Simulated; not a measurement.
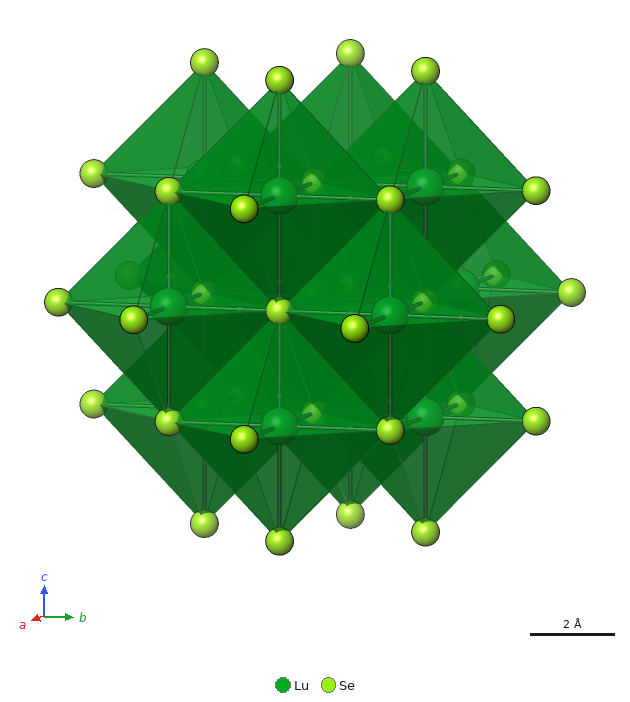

Fig. 1: The input geometry (polyhedral view of the cell 4 times as large as that of the calculation, set on its symmetry axes, seen slightly off an axis; polyhedra are completed across the faces of the cell).

# Single-point calculation, with input and output: LuSe

The run: single-point calculation of LuSe (Fm-3m, 2 atoms in the cell). Method and program: DFT PBEsol, scalar-relativistic, plane waves, PAW, no spin polarisation.

It belongs to a series of runs on one base structure; here: volume 21.373 Å³/atom.

**Log**
```
Engine: dft, x86_64-unknown-linux-gnu
Pseudopotentials: kind: paw
Pseudopotential: Lu, paw, valence charge 25, recommended cutoff 420 eV (normal), Lu.paw
Pseudopotential: Se, paw, valence charge 16, recommended cutoff 420 eV (normal), Se.paw
Functional definition: PBEsol
  exchange = pbesol_x
  correlation = pbesol_c
Crystal: 2 atoms, lattice volume = 42.746 Å³
Basis set: ecut = 420 eV, 869 PW (Γ), exchange–correlation on 54×54×54 points (8 copies of the dense FFT grid, shifted against one another)
Bands: 25, of which v1, the nominal top of the filled ones, is band 21 counted from 1 (20 counted from 0)
Symmetry: 48 space group operations
Space group: Fm-3m (ITA 225), of the structure as read, at distance tolerance 3.5e-5 Å
k-points: 47 of 1000
Non-local potential: Lu, projectors of the file, l = 0: 3, l = 1: 2, l = 2: 2, l = 3: 3
Non-local potential: Se, projectors of the file, l = 0: 2, l = 1: 2, l = 2: 3, l = 3: 1
PAW form: soft (Blöchl's): semilocal exchange-correlation on the pseudo side does not see the compensation charge
PAW frozen core: Lu, regenerated for the run's functional, and the local potential with it (the file was generated under x = pbe(κ = 0.804, μ = 0.2195149727645171), c = pbe(β = 0.06672455060314922))
PAW frozen core: Se, regenerated for the run's functional, and the local potential with it (the file was generated under x = pbe(κ = 0.804, μ = 0.2195149727645171), c = pbe(β = 0.06672455060314922))
PAW one-centre angular grid: Lu, 590 points (default); XC on 64 Gauss nodes
PAW one-centre angular grid: Se, 590 points (default); XC on 64 Gauss nodes
Initial density: superposition of atomic densities (neutral atoms: chi_scale 0, normalization atom), corrected by the library's trained network
Initial wavefunctions: pseudopotential atomic-orbital guess
Functional: x = pbesol(κ = 0.804, μ = 0.12345679012345678), c = pbesol(β = 0.046)
SCF iter   1: F=—  HF=-20038.931044 eV  |F-HF|=—  |Δ(HF+E_count)|=         —  Δρ=2.56e-3  dr2=3.84e-3  ethr=1.77e-3  ⟨swp⟩=5.2  Hψ=5622  notcnv=0
preconditioner: auto → none  [insulator: Δε(μ)=0.069 eV  Ē_g=13.396 eV  σ=0.050 eV  W_gap=0.56  n_scr=14 (ndim 8)  ℏωp=30.6 eV  f_vac=0.000  D(μ)=0.57/eV (n_scr^D=0)  ε∞_Penn≈6.2]
SCF iter   2: F=—  HF=-20038.927221 eV  |F-HF|=—  |Δ(HF+E_count)|=   3.82e-3  Δρ=1.04e-3  dr2=2.31e-4  ethr=9.36e-6  ⟨swp⟩=3.2  Hψ=3625  notcnv=0  defer=15
SCF iter   3: F=—  HF=-20038.927214 eV  |F-HF|=—  |Δ(HF+E_count)|=   7.60e-6  Δρ=5.16e-4  dr2=4.89e-5  ethr=5.63e-7  ⟨swp⟩=2.0  Hψ=2116  notcnv=0  defer=15
SCF iter   4: F=—  HF=-20038.927231 eV  |F-HF|=—  |Δ(HF+E_count)|=   1.69e-5  Δρ=1.35e-4  dr2=3.87e-6  ethr=1.19e-7  ⟨swp⟩=2.6  Hψ=2136  notcnv=0  defer=15
SCF iter   5: F=—  HF=-20038.927232 eV  |F-HF|=—  |Δ(HF+E_count)|=   1.05e-6  Δρ=4.81e-5  dr2=5.34e-7  ethr=9.44e-9  ⟨swp⟩=2.9  Hψ=2652  notcnv=0  defer=15
SCF iter   6: F=-20038.927232 eV  HF=-20038.927232 eV  |F-HF|=1.54e-8  |Δ(HF+E_count)|=   3.22e-7  Δρ=1.77e-5  dr2=2.56e-8  ethr=2.44e-10  ⟨swp⟩=9.7  Hψ=7694  notcnv=0
SCF 1 converged in 6 iterations: F = -20038.927232 eV  dr2 = 2.56e-8
  greatest PAW one-centre occupation: 1.000 electrons in one spin orbital (limit 2), on the Se atom at site 1 (counted from 0), in its partial waves of l = 2
```

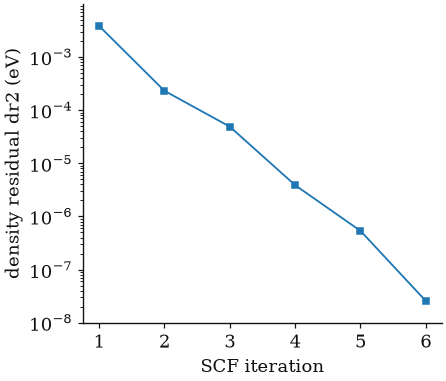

Fig. 2: Convergence of the self-consistent field: density residual dr2 against the SCF iteration. The residual falls at every step.

```
SCF converged after 6 iterations
Free energy (F): -20038.927232 eV
Harris-Foulkes:  -20038.927232 eV  (|F-HF|=1.54e-8)
Internal energy: -20038.926483 eV  (E = F + TS)
E sigma→0 (E₀):  -20038.926857 eV
Entropy (-TS):   -0.000749 eV (-0.375 meV/atom)
Fermi energy:    16.360332 eV
--- Per-component energies (eV) ---
  E_band       = -255.232659
  E_kinetic    = 543.476105
  E_local      = -8518.049489  (includes V_loc(G=0)·N_el)
  E_nonlocal   = -11.576685
  E_hartree    = 3761.421281
  E_xc         = -322.923113
  E_vxc        = -359.799179  (∫ρ·V_xc dr)
  E_paw        = -9122.891178  (= ΣΔE_a)
  E_vpaw       = 567.871845  (= ΣTr[D̂ρ^β])
  E_aug_tail   = -0.000568  (compensation charges beyond the density's cutoff)
  E_ewald      = -6370.583454
  E_core_change = 2.200618  (= ΣΔE_core)
  E_smearing   = -0.000749  (= −TS)
  E_closure    = -0.000000  (closes the sum)
  Σ components = -20038.927232   (vs F -20038.927232, Δ=0.00e0)
--- Forces (eV/Å), atoms counted from 1 ---
  atom   1  Lu     0.00000000    -0.00000000    -0.00000000
  atom   2  Se    -0.00000000    -0.00000000     0.00000000
  max |Σ_I F_I| component: 1.41e-28 eV/Å
--- Stress (GPa, compression-positive) ---
        0.024553       0.000000       0.000000
        0.000000       0.024553       0.000000
       -0.000000       0.000000       0.024553
  P = ⅓ Tr σ = 0.0246 GPa (0.246 kbar)
--- Band table (eV; the first three rows and the last of 47) ---
  k-point 0: bands = ["-40.9339", "-33.0670", "-33.0670", "-33.0530", "-33.0530", "-33.0530", "-11.6216", "-11.6216", "-11.6216", "0.3764", "10.1177", "10.1177", "10.1177", "10.2618", "10.3053", "10.3053", "10.3053", "13.4023", "13.4023", "13.4023", "16.0653", "16.0653", "16.0653", "16.6534", "17.0005"]
  k-point 1: bands = ["-40.9334", "-33.0670", "-33.0670", "-33.0530", "-33.0530", "-33.0530", "-11.6421", "-11.6230", "-11.6230", "0.4855", "10.0946", "10.1246", "10.1246", "10.2641", "10.3010", "10.3010", "10.3055", "12.5822", "13.0302", "13.0302", "16.1676", "16.2869", "16.2869", "17.4916", "17.5296"]
  k-point 2: bands = ["-40.9320", "-33.0670", "-33.0670", "-33.0530", "-33.0529", "-33.0529", "-11.6952", "-11.6265", "-11.6265", "0.7858", "9.9830", "10.1469", "10.1469", "10.2702", "10.2902", "10.2902", "10.3060", "11.2807", "12.3339", "12.3339", "16.2988", "16.8230", "16.8230", "18.7908", "18.7908"]
  k-point 46: bands = ["-40.9269", "-33.0669", "-33.0664", "-33.0529", "-33.0527", "-33.0524", "-11.7489", "-11.7193", "-11.6930", "1.5028", "10.0569", "10.1680", "10.1935", "10.2714", "10.2745", "10.2853", "10.3042", "10.5508", "10.9115", "11.0180", "16.4059", "18.0257", "18.2229", "19.9105", "20.1681"]
```

This output came from the following input.

**The input**
```yaml
crystal:
  lattice:
    - [0.0, 2.7751530328, 2.7751530328]
    - [2.7751530328, 0.0, 2.7751530328]
    - [2.7751530328, 2.7751530328, 0.0]
  atoms:
    - { symbol: Lu, position: [0.5, 0.5, 0.5] }
    - { symbol: Se, position: [0.0, 0.0, 0.0] }
basis:
  ecutwfc: 420
  ecutrho_ratio: 4
kpoints:
  mp_grid: { grid: [10, 10, 10] }
hamiltonian:
  xc: pbesol
scf:
  occupations: { method: gaussian, width: 0.05 }
output:
  forces: true
  stress: true
  eigenvalues: true
```

Run as:
```bash
dft run input.yaml --threads 4 --pin off --max-ram 8192MiB --backend cpu --events-out ev --progress --plain --runs-dir out
```

**Summary**

```json
{"quantity": "outcome", "value": "converged"}
{"quantity": "space group (tolerance 0.01 Å)", "value": "Fm-3m (225)"}
{"quantity": "electrons treated", "value": "41"}
{"quantity": "free energy", "value": "−20038.9272 eV"}
{"quantity": "Fermi energy", "value": "16.360 eV"}
{"quantity": "gap on the k-point mesh", "value": "none (metallic)"}
{"quantity": "pressure", "value": "0.02 GPa"}
{"quantity": "largest force (length of the vector)", "value": "under 0.001 eV/Å"}
{"quantity": "hardware", "value": "4 threads of Intel Xeon (Sapphire Rapids), 32 GiB of memory available, shared host"}
{"quantity": "wall time", "value": "0.79 s (CPU time 2.3 s)"}
{"quantity": "peak memory", "value": "0.45 GiB"}
```
